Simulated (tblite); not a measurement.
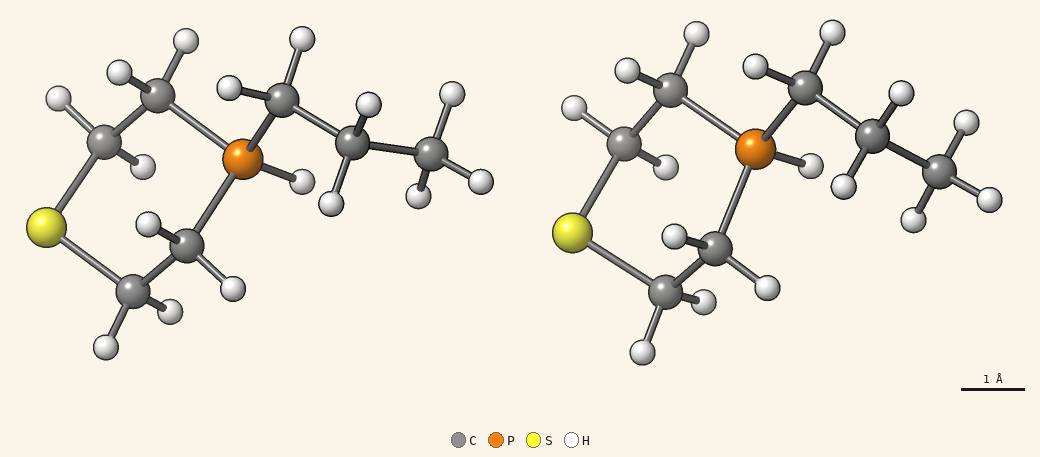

Two geometries of C$_{7}$H$_{16}$PS (charge +1), drawn at one scale. One is the start of a relaxation, the other its converged end. Style: ball-and-stick. Shown at a tilt.

Computed with GFN2-xTB geometry optimisation, gas phase in tblite. 

> Which one is relaxed?

The right one is the relaxed one. The atom that moves furthest after the best rigid fit is an H atom (0.58 Å). Largest moves by element: H 0.58 Å, C 0.34 Å, P 0.26 Å, S 0.13 Å. Among the contacts that change: C–C 1.512 → 1.532 Å, H–P 1.399 → 1.380 Å, C–H 1.107 → 1.091 Å, C–P 1.804 → 1.816 Å. Bond angles that change, for instance: C–P–C 103.9° → 113.3°, C–P–H 115.0° → 105.6°, C–P–H 115.1° → 107.3°. Over 115 geometry steps the energy falls by 0.324 eV.
